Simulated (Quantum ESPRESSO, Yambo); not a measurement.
# Quasiparticle gap of GeH (chair-type functionalised monolayer) in Yambo, part 2 of 3

Wanted: ground state, empty states, screening and self-energy for GeH (chair-type functionalised monolayer).

Quantum ESPRESSO 7.5 and Yambo 5.3.0; PBE and many-body steps on it, plane waves. Known limits of the many-body steps: not at the basis limit; no spin-orbit coupling.

So far. Step 3 (Ground state): The gap is direct, at Γ.

### 4. Bands along the symmetry lines

Level of this step: DFT, PBE, plane waves, norm-conserving pseudopotentials (Quantum ESPRESSO).

Levels along a band path, at the cheap level, show where the edges lie and whether the meshes to come will hold them.

pw.in reads:

```
&control
  calculation = 'bands'
  prefix = 'x'
  outdir = 'o'
  pseudo_dir = 'pseudo'
/
&system
  ibrav = 0
  nat = 4
  ntyp = 2
  ecutwfc = 116.0
  nbnd = 29
  force_symmorphic = .true.
/
&electrons
  conv_thr = 1e-9
  electron_maxstep = 80
  diago_full_acc = .true.
  diago_thr_init = 5e-6
/
ATOMIC_SPECIES
  Ge 72.63 Ge.upf
  H 1.008 H.upf
CELL_PARAMETERS angstrom
  4.0708848537 0.0000000001 0.0000000000
  -2.0354424269 3.5254896992 0.0000000000
  0.0000000000 0.0000000000 17.0000000000
ATOMIC_POSITIONS crystal
  Ge 0.3333333333 0.6666666667 0.5216105840
  Ge 0.6666666667 0.3333333333 0.4783894160
  H 0.3333333333 0.6666666667 0.6128565588
  H 0.6666666667 0.3333333333 0.3871434412
K_POINTS crystal
  25
  0.00000000 0.00000000 0.00000000 1
  0.06250000 0.00000000 0.00000000 1
  0.12500000 0.00000000 0.00000000 1
  0.18750000 0.00000000 0.00000000 1
  0.25000000 0.00000000 0.00000000 1
  0.31250000 0.00000000 0.00000000 1
  0.37500000 0.00000000 0.00000000 1
  0.43750000 0.00000000 0.00000000 1
  0.50000000 0.00000000 0.00000000 1
  0.47916667 0.04166667 0.00000000 1
  0.45833333 0.08333333 0.00000000 1
  0.43750000 0.12500000 0.00000000 1
  0.41666666 0.16666666 0.00000000 1
  0.39583333 0.20833333 0.00000000 1
  0.37500000 0.25000000 0.00000000 1
  0.35416666 0.29166666 0.00000000 1
  0.33333333 0.33333333 0.00000000 1
  0.29166666 0.29166666 0.00000000 1
  0.25000000 0.25000000 0.00000000 1
  0.20833333 0.20833333 0.00000000 1
  0.16666666 0.16666666 0.00000000 1
  0.12500000 0.12500000 0.00000000 1
  0.08333333 0.08333333 0.00000000 1
  0.04166667 0.04166667 0.00000000 1
  0.00000000 0.00000000 0.00000000 1
```

Run with:

```
OMP_NUM_THREADS=1 mpirun -n 8 pw.x -nk 8 -in pw.in > pw.out
```

Log:

```text
[banner, memory and clock lines left out]
Program PWSCF v.7.5 starts

     Atomic positions and unit cell read from directory:
     o/x.save/

     Message from routine setup:
     using ibrav=0 with symmetry is DISCOURAGED, use correct ibrav instead

     G-vector sticks info

     bravais-lattice index     =            0
     lattice parameter (alat)  =       7.6929  a.u.
     unit-cell volume          =    1646.4699 (a.u.)^3
     number of atoms/cell      =            4
     number of atomic types    =            2
     number of electrons       =        46.00
     number of Kohn-Sham states=           29
     kinetic-energy cutoff     =     116.0000  Ry
     charge density cutoff     =     464.0000  Ry
     Exchange-correlation= PBE
                           (   1   4   3   4   0   0   0)

     celldm(1)=   7.692857  celldm(2)=   0.000000  celldm(3)=   0.000000
     celldm(4)=   0.000000  celldm(5)=   0.000000  celldm(6)=   0.000000

     crystal axes: (cart. coord. in units of alat)
               a(1) = (   1.000000   0.000000   0.000000 )
               a(2) = (  -0.500000   0.866025   0.000000 )
               a(3) = (   0.000000   0.000000   4.175996 )

     reciprocal axes: (cart. coord. in units 2 pi/alat)
               b(1) = (  1.000000  0.577350 -0.000000 )
               b(2) = ( -0.000000  1.154701  0.000000 )
               b(3) = (  0.000000 -0.000000  0.239464 )
     Pseudo is Norm-conserving + core correction, Zval = 22.0
     Generated using ONCVPSP code by D. R. Hamann
     Using radial grid of 1560 points,  6 beta functions with:
     Pseudo is Norm-conserving, Zval =  1.0
     Generated using ONCVPSP code by D. R. Hamann
     Using radial grid of 1166 points,  3 beta functions with:
     Ge               22.00    72.63000     Ge( 1.00)
     H                 1.00     1.00800     H ( 1.00)

     12 Sym. Ops., with inversion, found

   Cartesian axes

     site n.     atom                  positions (alat units)
         1        Ge     tau(   1) = (  -0.0000000   0.5773503   2.1782439  )
         2        Ge     tau(   2) = (   0.5000000   0.2886751   1.9977524  )
         3        H      tau(   3) = (  -0.0000000   0.5773503   2.5592867  )
         4        H      tau(   4) = (   0.5000000   0.2886751   1.6167096  )

     number of k points=    25
                       cart. coord. in units 2pi/alat
        k(    1) = (   0.0000000   0.0000000   0.0000000), wk =   0.0800000
        k(    2) = (   0.0625000   0.0360844   0.0000000), wk =   0.0800000
        k(    3) = (   0.1250000   0.0721688   0.0000000), wk =   0.0800000
[...]
[... 13 further rows ...]
        k(   24) = (   0.0416667   0.0721688   0.0000000), wk =   0.0800000
        k(   25) = (   0.0000000   0.0000000   0.0000000), wk =   0.0800000

     Dense  grid:   277967 G-vectors     FFT dimensions: (  54,  54, 225)

     The potential is recalculated from file :
     o/x.save/charge-density

     Starting wfcs are   28 randomized atomic wfcs +    1 random wfcs

     Band Structure Calculation

     End of band structure calculation

          k = 0.0000 0.0000 0.0000 ( 34725 PWs)   bands (ev):

  -165.0924-165.0908-112.2398-112.2398-112.2310-112.2310-112.1932-112.1927
   -26.0877 -26.0877 -26.0219 -26.0219 -25.9950 -25.9469 -25.8568 -25.8568
   -25.8402 -25.8402 -13.1278  -8.2700  -4.5254  -2.0911  -2.0911  -1.0819
     1.7735   2.0456   2.0456   2.2589   3.2625

          k = 0.0625 0.0361 0.0000 ( 34693 PWs)   bands (ev):

  -165.0924-165.0908-112.2398-112.2397-112.2311-112.2310-112.1932-112.1927
   -26.0899 -26.0891 -26.0198 -26.0188 -25.9958 -25.9460 -25.8604 -25.8600
[...]
1.8120   1.8993   2.1986   2.3829   3.3259

          k = 0.1250 0.0722 0.0000 ( 34713 PWs)   bands (ev):

  -165.0923-165.0908-112.2399-112.2395-112.2313-112.2309-112.1931-112.1927
[...]
1.8252   1.9394   2.5903   2.6086   3.4699

[...]
k = 0.0417 0.0722 0.0000 ( 34675 PWs)   bands (ev):

  -165.0924-165.0908-112.2398-112.2397-112.2311-112.2310-112.1932-112.1927
[...]
1.8255   1.8583   2.2615   2.4079   3.3443

          k = 0.0000 0.0000 0.0000 ( 34725 PWs)   bands (ev):

  -165.0924-165.0908-112.2398-112.2398-112.2310-112.2310-112.1932-112.1927
   -26.0877 -26.0877 -26.0219 -26.0219 -25.9950 -25.9469 -25.8568 -25.8568
   -25.8402 -25.8402 -13.1278  -8.2700  -4.5254  -2.0911  -2.0911  -1.0819
     1.7735   2.0456   2.0456   2.2589   3.2625

     XML data file, pseudopotentials, collected wavefunctions
```

Elapsed: 21 s, on 8 MPI ranks of Arm Neoverse V1, shared host; peak memory 1.8 GiB.

Numbers from this step:

```yaml
gap: 1.009 eV
k_of_the_valence_top: 0, 0, 0
k_of_the_conduction_bottom: 0, 0, 0
least_direct_gap: 1.009 eV
```

The gap is 1.009 eV, as in the run before at this level.

The electronic bands at the labelled points (eV, zero at the top of the highest filled band):

| point | band 20 | band 21 | band 22 | band 23 | band 24 | band 25 | band 26 | band 27 |
| --- | --- | --- | --- | --- | --- | --- | --- | --- |
| Γ | -6.18 | -2.43 | 0.00 | 0.00 | 1.01 | 3.86 | 4.14 | 4.14 |
| M | -7.65 | -3.56 | -2.75 | -1.48 | 1.95 | 3.84 | 4.75 | 6.62 |
| K | -8.37 | -3.17 | -3.00 | -3.00 | 4.39 | 4.59 | 4.59 | 6.75 |
| Γ | -6.18 | -2.43 | 0.00 | 0.00 | 1.01 | 3.86 | 4.14 | 4.14 |

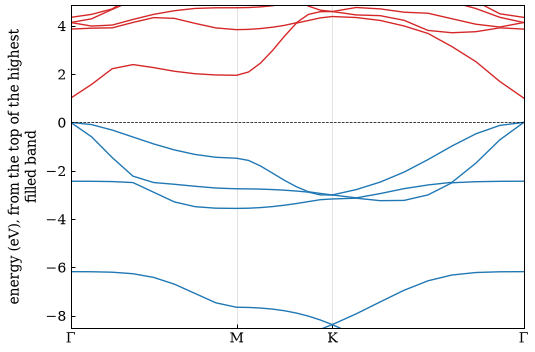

Electronic bands along the path; lines of filled and empty bands in two colours.

### 5. Empty states on the mesh, 6×6×1 mesh, 92 bands

The sums over transitions need many empty states on a uniform mesh; this step solves for them.

pw.in reads:

```
&control
  calculation = 'nscf'
  prefix = 'x'
  outdir = 'o'
  pseudo_dir = 'pseudo'
/
&system
  ibrav = 0
  nat = 4
  ntyp = 2
  ecutwfc = 116.0
  nbnd = 92
  force_symmorphic = .true.
/
&electrons
  conv_thr = 1e-9
  electron_maxstep = 80
  diago_full_acc = .true.
  diago_thr_init = 5e-6
/
ATOMIC_SPECIES
  Ge 72.63 Ge.upf
  H 1.008 H.upf
CELL_PARAMETERS angstrom
  4.0708848537 0.0000000001 0.0000000000
  -2.0354424269 3.5254896992 0.0000000000
  0.0000000000 0.0000000000 17.0000000000
ATOMIC_POSITIONS crystal
  Ge 0.3333333333 0.6666666667 0.5216105840
  Ge 0.6666666667 0.3333333333 0.4783894160
  H 0.3333333333 0.6666666667 0.6128565588
  H 0.6666666667 0.3333333333 0.3871434412
K_POINTS automatic
  6 6 1 0 0 0
```

Run with:

```
OMP_NUM_THREADS=1 mpirun -n 8 pw.x -nk 4 -in pw.in > pw.out
```

Log:

```text
[banner, memory and clock lines left out]
Program PWSCF v.7.5 starts

     Atomic positions and unit cell read from directory:
     o/x.save/

     Message from routine setup:
     using ibrav=0 with symmetry is DISCOURAGED, use correct ibrav instead

     bravais-lattice index     =            0
     lattice parameter (alat)  =       7.6929  a.u.
     unit-cell volume          =    1646.4699 (a.u.)^3
     number of atoms/cell      =            4
     number of atomic types    =            2
     number of electrons       =        46.00
     number of Kohn-Sham states=           92
     kinetic-energy cutoff     =     116.0000  Ry
     charge density cutoff     =     464.0000  Ry
     Exchange-correlation= PBE
                           (   1   4   3   4   0   0   0)

     celldm(1)=   7.692857  celldm(2)=   0.000000  celldm(3)=   0.000000
     celldm(4)=   0.000000  celldm(5)=   0.000000  celldm(6)=   0.000000

     crystal axes: (cart. coord. in units of alat)
               a(1) = (   1.000000   0.000000   0.000000 )
               a(2) = (  -0.500000   0.866025   0.000000 )
               a(3) = (   0.000000   0.000000   4.175996 )

     reciprocal axes: (cart. coord. in units 2 pi/alat)
               b(1) = (  1.000000  0.577350 -0.000000 )
               b(2) = ( -0.000000  1.154701  0.000000 )
               b(3) = (  0.000000 -0.000000  0.239464 )
     Pseudo is Norm-conserving + core correction, Zval = 22.0
     Generated using ONCVPSP code by D. R. Hamann
     Using radial grid of 1560 points,  6 beta functions with:
     Pseudo is Norm-conserving, Zval =  1.0
     Generated using ONCVPSP code by D. R. Hamann
     Using radial grid of 1166 points,  3 beta functions with:
     Ge               22.00    72.63000     Ge( 1.00)
     H                 1.00     1.00800     H ( 1.00)

     12 Sym. Ops., with inversion, found

   Cartesian axes

     site n.     atom                  positions (alat units)
         1        Ge     tau(   1) = (  -0.0000000   0.5773503   2.1782439  )
         2        Ge     tau(   2) = (   0.5000000   0.2886751   1.9977524  )
         3        H      tau(   3) = (  -0.0000000   0.5773503   2.5592867  )
         4        H      tau(   4) = (   0.5000000   0.2886751   1.6167096  )

     number of k points=     7
                       cart. coord. in units 2pi/alat
        k(    1) = (   0.0000000   0.0000000   0.0000000), wk =   0.0555556
        k(    2) = (  -0.0000000   0.1924501   0.0000000), wk =   0.3333333
        k(    3) = (  -0.0000000   0.3849002   0.0000000), wk =   0.3333333
        k(    4) = (   0.0000000  -0.5773503   0.0000000), wk =   0.1666667
        k(    5) = (   0.1666667   0.2886751   0.0000000), wk =   0.3333333
        k(    6) = (   0.1666667   0.4811252   0.0000000), wk =   0.6666667
        k(    7) = (   0.3333333   0.5773503   0.0000000), wk =   0.1111111

     Dense  grid:   277967 G-vectors     FFT dimensions: (  54,  54, 225)

     The potential is recalculated from file :
     o/x.save/charge-density

     Starting wfcs are   28 randomized atomic wfcs +   64 random wfcs

     Band Structure Calculation

     End of band structure calculation

          k = 0.0000 0.0000 0.0000 ( 34725 PWs)   bands (ev):

  -165.0924-165.0908-112.2398-112.2398-112.2310-112.2310-112.1932-112.1927
   -26.0877 -26.0877 -26.0219 -26.0219 -25.9950 -25.9469 -25.8568 -25.8568
   -25.8402 -25.8402 -13.1278  -8.2700  -4.5254  -2.0911  -2.0911  -1.0819
     1.7735   2.0456   2.0456   2.2589   3.2625   3.5817   5.2223   5.3784
[...]
23.8086  24.0396  24.0566  24.0616

          k =-0.0000 0.1925 0.0000 ( 34733 PWs)   bands (ev):

  -165.0923-165.0909-112.2399-112.2393-112.2315-112.2309-112.1931-112.1927
[...]
22.6392  23.0465  23.0983  23.8705

          k =-0.0000 0.3849 0.0000 ( 34745 PWs)   bands (ev):

  -165.0921-165.0911-112.2402-112.2383-112.2327-112.2306-112.1930-112.1927
[...]
20.2642  20.3884  20.7876  21.0256  21.2860  21.4056  21.4343  21.9127
    22.0525  22.2533  22.3111  22.4107  22.6276  22.6701  23.5140  23.7287
    23.8135  24.2506  24.5446  24.9983

          k = 0.0000-0.5774 0.0000 ( 34740 PWs)   bands (ev):

     [... further k-points ...]

     highest occupied, lowest unoccupied level (ev):    -2.0911   -1.0819

     XML data file, pseudopotentials, collected wavefunctions
```

Elapsed: 50 s, on 8 MPI ranks; peak memory 1.7 GiB; 5.9 min of CPU time.

Numbers from this step:

| Quantity | Value |
| --- | --- |
| gap | 1.009 eV |
| k of the valence top | 0, 0, 0 |
| k of the conduction bottom | 0, 0, 0 |
| least direct gap | 1.009 eV |
| k points computed | 7 |
| lowest point of the top converged band, above the valence top | 25.96 eV |

On this mesh the gap is 1.009 eV.

### 6. Conversion and set-up

This step: Yambo 5.3.0; conversion and set-up on PBE, plane waves, norm-conserving pseudopotentials.

The states are converted to the many-body program's format and the q mesh is built.

Run with:

```
(cd o/x.save; p2y > p2y.log; mv SAVE ../..); yambo > setup.log
```

Log:

```text
 Yambo, version 5.3.0

 [02] CORE Variables Setup
 =========================

  [02.01] Unit cells
  ==================

  Cell kind             :  HCP
  Atoms in the cell     :  Ge  H
  number of Ge atoms    :  2
  number of H  atoms    :  2

  List of atomic masses
  Mass of Ge    :  72.63000
  Mass of H     :  1.008000

  List of atomic coordinates    : [cc]
  Ge1       : -0.44763E-09   4.4415       16.757      order 1
  Ge2       :   3.84643   2.22074  15.36842  order 2
  H1       : -0.44763E-09   4.4415       19.688      order 3
  H2       :   3.84643   2.22074  12.43712  order 4

  Alat factors          :   7.69286   6.66221  32.12534 [a.u.]
  Direct lattice volume :   1646.47    [a.u.]
  Direct lattice vectors:  A[ 1 ]  A[ 2 ]  A[ 3 ]
   A[ 1 ]:   1.0000      0.28365E-10   0.0000      [iru]
    7.6929      0.18897E-09   0.0000      [cc]
   A[ 2 ]: -0.500000  1.000000  0.000000  [iru]
  -3.846429  6.662210  0.000000  [cc]
   A[ 3 ]:  0.000000  0.000000  1.000000  [iru]
    0.00000   0.00000  32.12534  [cc]

  Recip. lattice volume :  0.150656 [a.u.]
  Recip. lattice vectors:  B[ 1 ]  B[ 2 ]  B[ 3 ]
   B[ 1 ]:  1.000000  0.500000  0.000000  [iku]
   0.816756  0.471554 -0.000000  [cc]
   B[ 2 ]: -0.28365E-10   1.0000       0.0000      [iku]
  -0.23167E-10  0.94311       0.0000      [cc]
   B[ 3 ]:  0.000000  0.000000  1.000000  [iku]
   0.000000 -0.000000  0.195583  [cc]

  [02.02] Symmetries
  ==================

  Inversion symmetry    : yes
  Spatial inversion     : yes
  Inversion index       :   7
  K-space Time-reversal : no
  Magnetic symmetries   : no
  Group table correct   : yes
  Symmetries units      :  [cc]

   [S  1]:   1.0000      0.22324E-26   0.0000     -0.53371E-16   1.0000       0.0000       0.0000       0.0000       1.0000
   [S  2]:   1.0000      0.49129E-10   0.0000      0.28365E-10  -1.0000       0.0000       0.0000       0.0000      -1.0000
   [S  3]: -0.500000  0.866025  0.000000 -0.866025 -0.500000  0.000000  0.000000  0.000000  1.000000
[...]
[S 11]:  0.500000  0.866025  0.000000  0.866025 -0.500000  0.000000  0.000000  0.000000  1.000000
   [S 12]:  0.500000 -0.866025  0.000000 -0.866025 -0.500000  0.000000  0.000000  0.000000  1.000000

  [02.03] Reciprocal space
  ========================

  nG shells         :  11768
  nG charge         :  277967
  nG WFs            :   39839
  nC WFs            :   34773
  G-vecs. in first 80 shells:  [ Number ]
     1    3    5    7    9   15   27   29   41
    53   55   67   79   81   93   95  101  113
   125  137  149  151  163  175  181  193  205
[...]
787   811   823   835   837   849   861   885
  ...
  Shell energy in first 80 shells:  [ mHa ]
[...]
3648.48      3677.10      3691.55      3748.78      3801.64      4002.54      4021.67      4050.28      4079.05
[...]
K/Q-points units:
  rlu = crystal or reduced units; cc = cartesian coordinates; iku = interal k-units

  K [1]          [rlu]:  0.000000  0.000000  0.000000
         WF components:   34725
  K [2]          [rlu]: -0.15889E-26  0.16667       0.0000
         WF components:   34733
  K [3]          [rlu]: -0.31778E-26  0.33333       0.0000
         WF components:   34745
  K [4]          [rlu]:  0.46858E-26 -0.50000       0.0000
         WF components:   34740
  K [5]          [rlu]:  0.166667  0.166667  0.000000
         WF components:   34759
  K [6]          [rlu]:  0.166667  0.333333  0.000000
         WF components:   34750
  K [7]          [rlu]:  0.333333  0.333333  0.000000
         WF components:   34773

  [02.05] Energies & Occupations
  ==============================

  [X] === General ===
  [X] Electronic Temperature                        :  0.000000  0.000000 [eV K]
  [X] Bosonic    Temperature                        :  0.000000  0.000000 [eV K]
  [X] Finite Temperature mode                       : no
  [X] El. density                                   :  0.18854E+24 [cm-3]
  [X] Fermi Level                                   : -2.091056 [eV]

  [X] === Gaps and Widths ===
  [X] Conduction Band Min                           :  1.009180 [eV]
  [X] Valence Band Max                              :  0.000000 [eV]
  [X] Filled Bands                                  :  23
  [X] Empty Bands                                   :   24   92
  [X] Direct Gap                                    :  1.009180 [eV]
  [X] Direct Gap localized at k                     :  1
  [X] Indirect Gap                                  :  1.009180 [eV]
  [X] Indirect Gap between kpts                     :  1  1
  [X] Last valence band width                       :  3.002854 [eV]
  [X] 1st conduction band width                     :  3.376296 [eV]

  E @ K [1]:  [eV]
  -163.0013 -162.9997 -110.1487 -110.1487 -110.1399 -110.1399 -110.1021 -110.1016
[...]
occ @ K [1]
[...]
E @ K [2]:  [eV]
[...]
occ @ K [2]
[...]
E @ K [3]:  [eV]
[...]
occ @ K [3]
[...]
E @ K [4]:  [eV]
[...]
occ @ K [4]
[...]
E @ K [5]:  [eV]
[...]
occ @ K [5]
[...]
E @ K [6]:  [eV]
[...]
occ @ K [6]
[...]
E @ K [7]:  [eV]
[...]
occ @ K [7]
[...]
0.000000  0.000000  0.000000  0.000000  0.000000  0.000000  0.000000  0.000000
   0.000000  0.000000  0.000000  0.000000  0.000000  0.000000  0.000000  0.000000

 [03] Transferred momenta grid and indexing
 ==========================================

 IBZ Q-points                                      :   7
 BZ  Q-points                                      :   36

 K/Q-points units:
 rlu = crystal or reduced units; cc = cartesian coordinates; iku = interal k-units

 Q [1]          [rlu]:  0.000000  0.000000  0.000000
 Q [2]          [rlu]: -0.10271E-16  0.16667       0.0000
 Q [3]          [rlu]: -0.20543E-16  0.33333       0.0000
 Q [4]          [rlu]:  0.30814E-16 -0.50000       0.0000
 Q [5]          [rlu]:  0.166667  0.166667  0.000000
 Q [6]          [rlu]:  0.166667  0.333333  0.000000
 Q [7]          [rlu]:  0.333333  0.333333  0.000000

  [03.01] X indexes
  =================

   [03.01.01] Sigma indexes
   ========================

 [06] Game Over & Game summary
```

(Part 2 of 3 ends here.)

[Paths, hosts, dates, memory and timing lines, banners, echoed tables and standing remarks are left out of the program output.]

[Logs are printed without paths, hosts, clocks, repeated set-up lines and the standing remarks that a program may print on its own settings, such as how far it seeks lower states.]

[Runs of the session that timed out or met a known fault of the program may be left out.]

[Hosts, paths, dates, database ids (printed as entryN), source tags and the programs' standing remarks are cut or masked in the printed files.]
